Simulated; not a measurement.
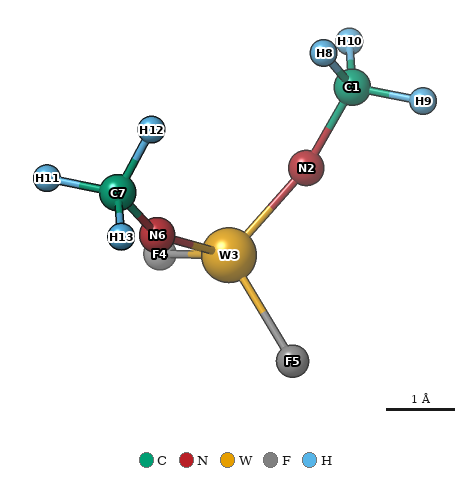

**Figure 1.** The structure as given in the input (ball-and-stick view, seen at a tilt; atoms are numbered from 1 in the order of the input). Sticks mark near contacts. Bond lengths as drawn: C–H 1.09 to 1.10 Å, C–N 1.42 Å, F–W 1.88 Å and N–W 1.74 Å.

**Run report: C2H6F2N2W, single-point calculation**

C2H6F2N2W, SMILES C[N]=[W]([F])([F])=[N]C, set up with RKS CAM-B3LYP-d4/def2-mTZVP.

The geometry comes from this level: PBE0-D4/def2-TZVP.

Input file:
```yaml
crystal:
  periodic: [true, true, true]
  atoms:
    - {symbol: C, position_ang: [-0.251595, 0.182462, 2.312407]}
    - {symbol: N, position_ang: [-0.107508, 0.961010, 1.135622]}
    - {symbol: W, position_ang: [0.085498, 1.380885, -0.542213]}
    - {symbol: F, position_ang: [-1.446925, 2.328806, -1.077141]}
    - {symbol: F, position_ang: [1.731590, 2.269481, -0.726228]}
    - {symbol: N, position_ang: [0.162153, -0.080858, -1.483881]}
    - {symbol: C, position_ang: [0.172424, -1.461110, -1.810684]}
    - {symbol: H, position_ang: [-0.242543, -0.890249, 2.092441]}
    - {symbol: H, position_ang: [0.563594, 0.396759, 3.010725]}
    - {symbol: H, position_ang: [-1.195108, 0.422617, 2.812620]}
    - {symbol: H, position_ang: [-0.640156, -1.691671, -2.507084]}
    - {symbol: H, position_ang: [0.051683, -2.089098, -0.921572]}
    - {symbol: H, position_ang: [1.116902, -1.729035, -2.295021]}
basis:
  gaussian: {orbitals: def2-mTZVP}
hamiltonian: {xc: {name: CAM-B3LYP}, dispersion: d4}
scf: {lower_state_search: off}
```

Machine: 2 CPU threads, shared host.

Launch command:
```bash
dft run in.yaml --threads 2 --pin off --events-out ev --progress --plain --max-ram 32768MiB --backend cpu
```

Output:
```
Error: YAML parse error: error: line 2 column 3: crystal: missing field `lattice` (a structure is typed as `lattice` and `atoms`, a molecule's as `atoms` in Å alone, or read from a run's directory, `checkpoint`)
 --> <input>:2:3
  |
1 | crystal:
2 |   periodic: [true, true, true]
  |   ^ crystal: missing field `lattice` (a structure is typed as `lattice` and `atoms`, a molecule's as `atoms` in Å alone, or read from a run's directory, `checkpoint`)
3 |   atoms:
4 |     - {symbol: C, position_ang: [-0.251595, 0.182462, 2.312407]}
  |
```

What the run reported:

```json
{"quantity": "outcome", "value": "refused by the program"}
```

Diagnosis:

This input holds a deliberate fault: periodic. The program refused the input: “YAML parse error: error: line 2 column 3: crystal: missing field `lattice` (a structure is typed as `lattice` and `atoms`, a molecule's as `atoms` in Å alone, or read from a run's directory, `checkpoint`) --> <input>:2:3 | 1 | crystal: 2 | periodic: [true, true, true] | ^ crystal: missing field `lattice` (a structure …”

Cost: the run behind this (13 atoms in its input) lasted 0.05 s of wall time on 2 threads of AMD EPYC 7R13. The machine was shared with other jobs. The program was a development build.
